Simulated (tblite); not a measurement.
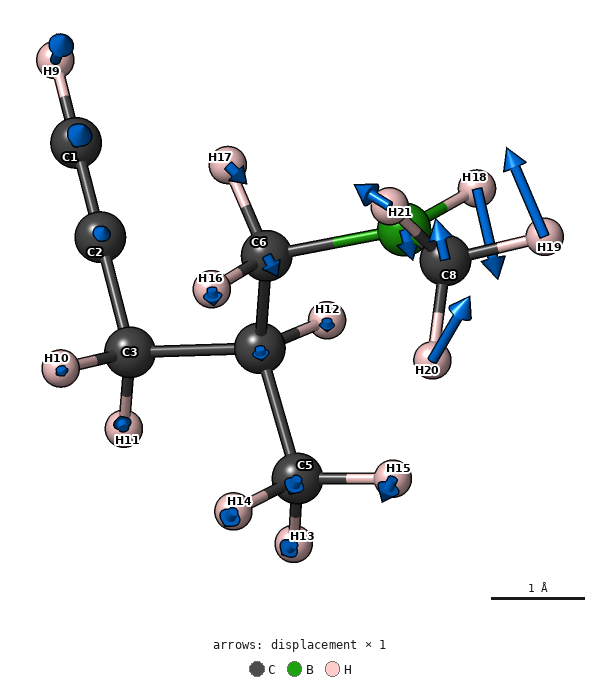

A relaxation of C7H13B. The starting structure is drawn; blue arrows show the displacements, at their true length. The two geometries are superimposed by the best rigid fit.

A ball-and-stick model, seen from a free direction.

Computed with GFN2-xTB geometry optimisation, gas phase (tblite). 

Question: Describe the change and its energy.

Answer: The atom that moves furthest after the best rigid fit is an H atom (1.06 Å). By element the largest moves are H 1.06 Å, C 0.48 Å, B 0.36 Å. Near-neighbour distances that change, for instance: C–H 1.125 → 1.095 Å, B–C 1.594 → 1.573 Å, C–C 1.213 → 1.197 Å, C–C 1.541 → 1.526 Å. Bond angles that change, for instance: B–C–H 110.0° → 114.3°, C–C–B 113.0° → 116.7°, H–C–H 109.0° → 105.6°. Among other motions, groups turn about B–C by about 45°, B–C by about 35°. The energy falls by 20.3 kJ/mol in 143 geometry steps. Cost: 1.6 s on 1 thread of Arm Neoverse N1, on a shared host.
